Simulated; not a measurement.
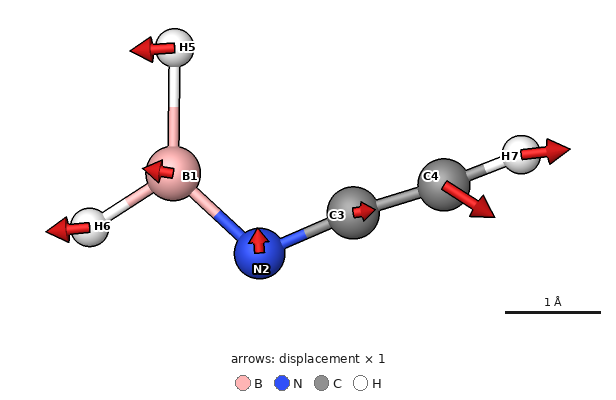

A relaxation of C$_{2}$H$_{3}$BN (charge −1). The starting structure is drawn; red arrows show the displacements, at their true length. The two geometries are superimposed by the best rigid fit.

A ball-and-stick model, seen at a tilt.



Theory: RKS PBE-D4/def2-SVPD.

Input
```yaml
crystal:
  periodic: [false, false, false]
  atoms:
    - {symbol: B, position_ang: [-0.787480, 0.931245, 0.101908]}
    - {symbol: N, position_ang: [-0.652833, -0.250001, 0.468228]}
    - {symbol: C, position_ang: [0.264220, -0.722258, 0.119681]}
    - {symbol: C, position_ang: [1.084174, -1.251591, -0.151734]}
    - {symbol: H, position_ang: [-0.016451, 1.715584, -0.634698]}
    - {symbol: H, position_ang: [-1.712706, 1.240158, 0.516448]}
    - {symbol: H, position_ang: [1.821076, -1.663137, -0.419834]}
basis:
  gaussian: {orbitals: def2-SVPD}
total_charge: -1
hamiltonian: {xc: pbe, dispersion: d4}
relax: {f_tol: 0.03, max_steps: 250}
```

Run as
```bash
dft run in.yaml --threads 2 --pin off --events-out ev --progress --plain --max-ram 4352MiB
```

**Describe the change and its energy.**

The energy falls by 902.4 kJ/mol in 13 accepted moves (14 points after the start). Largest force component: 24 eV/Å at the start, 0.011 eV/Å at the end. The line search rejected the trial step at point 8 of the run, counted from 0. The atom that moves furthest after the best rigid fit is C4 (0.65 Å). Largest moves by element: C 0.65 Å, H 0.54 Å, B 0.34 Å, N 0.28 Å. Some distances before and after: B1–C3 1.960 → 2.533 Å, C3–C4 1.013 → 1.277 Å, C4–H7 0.886 → 1.092 Å, N2–C3 1.089 → 1.279 Å. Bond angles that change, for instance: C3–C4–H7 175.9° → 133.8°, B1–N2–C3 114.1° → 145.1°, N2–B1–H6 104.8° → 120.4°. Cost: 24 s on 2 threads of Arm Neoverse V1 (shared host).
